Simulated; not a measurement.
# H_i in C by PBEsol and r²SCAN

An H interstitial, placed in a void with 10 neighbours (H_i) in C (Fd3̄m), in a supercell of 128 atoms, run with PBEsol and with r²SCAN, both on PBEsol geometries. Chemical potentials are those of the pure elements in each functional. Each panel has its own valence edge at zero. The table lists the levels that lie inside the gap in both.

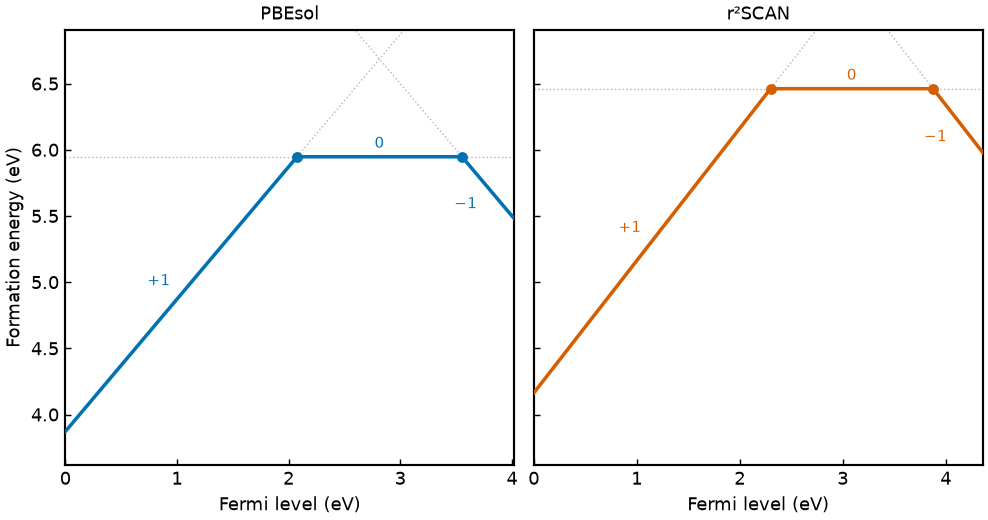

| level above the valence edge (eV) | PBEsol | r²SCAN |
| --- | --- | --- |
| ε(+1/0) | 2.08 | 2.30 |
| ε(0/−1) | 3.55 | 3.88 |
| gap | 4.02 | 4.36 |

The gap opens from 4.02 eV in PBEsol to 4.36 eV in r²SCAN. Through the gap the lowest state goes +1 → 0 → −1 in both. Of the levels inside both gaps, counted from each one's valence edge, ε(0/−1) moves the most, up by 0.32 eV. Under these conditions the neutral defect costs 5.95 eV in PBEsol and 6.46 eV in r²SCAN. Charge states from +1 to −1 were run. Only this site was run; in some charge states another one may be lower. Dotted lines continue the other charge states.

Values given without a source come from calculations.

Measured cost of this study's runs, whether or not they are used above, all on 4 threads of Arm Neoverse V1, shared host:

| run | level | formula | atoms | charge | k-mesh | cutoff | runs | wall time |
| --- | --- | --- | --- | --- | --- | --- | --- | --- |
| cell relaxation | PBEsol | C | 2 | 0 | 13×13×13 | 420 eV | 1 | 1.3 s |
| DFPT phonons | PBEsol | C | 2 | 0 | 11×11×11 | 420 eV | 1 | 5.4 s |
| SCF | PBEsol | C | 2 to 128 | 0 | 1×1×1 to 13×13×13 | 420 eV | 2 | 0.29 to 5.6 s each |
| relaxation of atoms | PBEsol | HC128 | 129 | -1 to +1 | 1×1×1 | 420 eV | 2 | 1.9 to 2.8 min each |
| relaxation of atoms | PBEsol, spin-polarised | HC128 | 129 | 0 | 1×1×1 | 420 eV | 1 | 3.3 min |
| relaxation of atoms and bands | PBEsol | C | 2 | 0 | 4×4×4 | 420 eV | 1 | 0.62 s |
| SCF, from a saved state | PBEsol | HC128 | 129 | -1 to +1 | 2×2×2 | 420 eV | 2 | 2.1 to 2.2 min each |
| SCF, from a saved state | PBEsol, spin-polarised | HC128 | 129 | 0 | 2×2×2 | 420 eV | 2 | 3.7 to 4.2 min each |
| SCF and fields at the nuclei, from a saved state | PBEsol, spin-polarised | HC128 | 129 | 0 | 2×2×2 | 420 eV | 1 | 3.8 min |
| SCF and bands | PBEsol | C | 2 | 0 | 8×8×8 | 420 eV | 1 | 0.64 s |
| place-levels (post-processing) | PBEsol | HC128 | 129 | 0 | – | – | 1 | 0.53 s |
| SCF | r2SCAN | HC128; C | 128 to 129 | -1 to +1 | 2×2×2 | 500 eV | 3 | 31 s to 2 min each |
| SCF | r2SCAN, spin-polarised | HC128 | 129 | 0 | 2×2×2 | 500 eV | 1 | 6.5 min |
| SCF and bands | r2SCAN | C | 2 | 0 | 13×13×13 | 500 eV | 1 | 1.5 s |
| place-levels (post-processing) | r2SCAN | HC128 | 129 | 0 | – | – | 1 | 0.42 s |

Each time is that of one step. Some steps read the files of earlier runs, which need not all be listed here.
